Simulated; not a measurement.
**ClGeHO···H2: density, localisation and related maps**

Input file:

```
crystal:
  periodic: [false, false, false]
  atoms:
    - { symbol: Ge, position_ang: [-0.090068, -0.098312, -1.006937] }
    - { symbol: H, position_ang: [1.177395, -0.167488, 1.43541] }
    - { symbol: H, position_ang: [1.739838, 0.054943, 1.045339] }
    - { symbol: Cl, position_ang: [-1.161584, 1.817585, -0.701368] }
    - { symbol: O, position_ang: [-1.179467, -1.108005, 0.004107] }
    - { symbol: H, position_ang: [-0.917814, -2.041523, 0.012849] }
basis:
  gaussian: { orbitals: def2-SVP }
hamiltonian:
  xc: b3lyp
relax:
  f_tol: 0.03
  max_steps: 50
output:
  orbitals: {}
```

Launched as:

```sh
dft run input.yaml --threads 1 --pin off --max-ram 2048MiB --backend cpu --events-out ev --progress --plain --runs-dir out
```

The fields are those of the run's last geometry, not of the input's.

Level of theory: RKS B3LYP/def2-SVP.

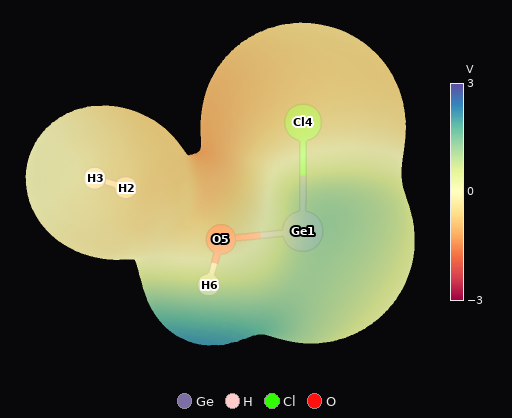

Figure 1. The electrostatic potential painted on the density surface at 0.001 e/bohr³, seen at a tilt; the colour scale runs from red (negative) to blue (positive).

Where is the surface potential most negative and most positive?

Answer. The most negative region (about −1.2 V) lies over O5, the most positive (about +2.2 V) over H6. O5 is a likely acceptor of a hydrogen bond.

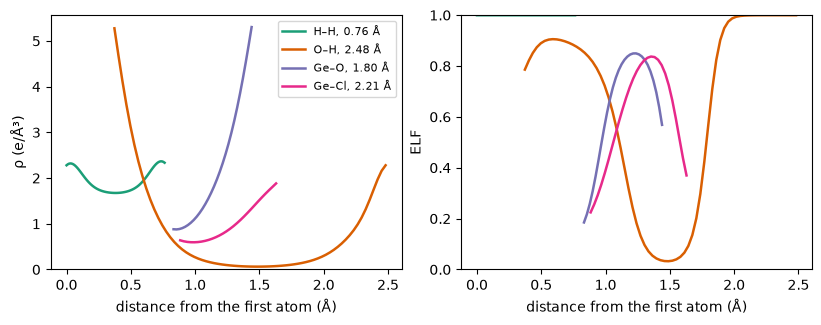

Figure 2. Total electron density and electron localisation function along straight lines between neighbouring atoms. The curves leave out the atomic cores.

Compare the contacts.

Answer. H–H (0.76 Å): ρ is about 1.7 e/Å³ halfway; the ELF peaks at about 1 between the atoms.
O5···H2 (2.48 Å): the density falls to about 0.06 e/Å³ on the way; the ELF dips to about 0.05 between them; a non-bonded, intermolecular contact.
Ge–O (1.80 Å): the density is about 0.9 e/Å³ at the midpoint; the ELF peaks at about 0.85 in the valence shell of O, 0.6 Å from its nucleus, and is about 0.30 at the midpoint.
Ge–Cl (2.21 Å): ρ is about 0.65 e/Å³ halfway; the ELF peaks at about 0.85 in the valence shell of Cl, 0.9 Å from its nucleus, and is about 0.60 at the midpoint.

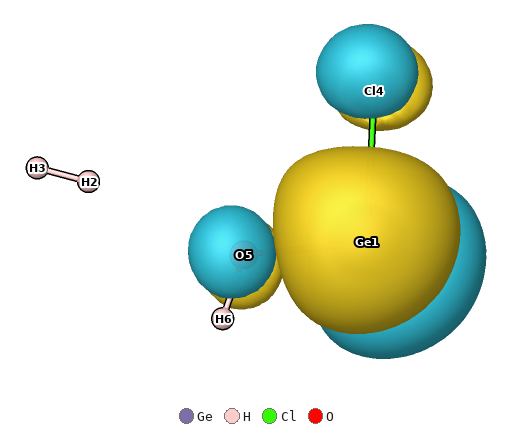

Figure 3. The LUMO at ±0.1 Å⁻³ᐟ² (yellow and cyan are the two phases), seen across its widest extent.

Describe this orbital and give its energy.

Answer. By Hirshfeld shares it lies mainly on Ge1 (about 80 %), O5 (about 10 %) and Cl4 (about 10 %). Its energy is −2.48 eV.

The B3LYP/def2-SVP relaxation behind this (6 atoms in its input) needed 89 s on one thread of Arm Neoverse V2, with a peak memory of 0.16 GiB. The host was shared, and the program was a development build.
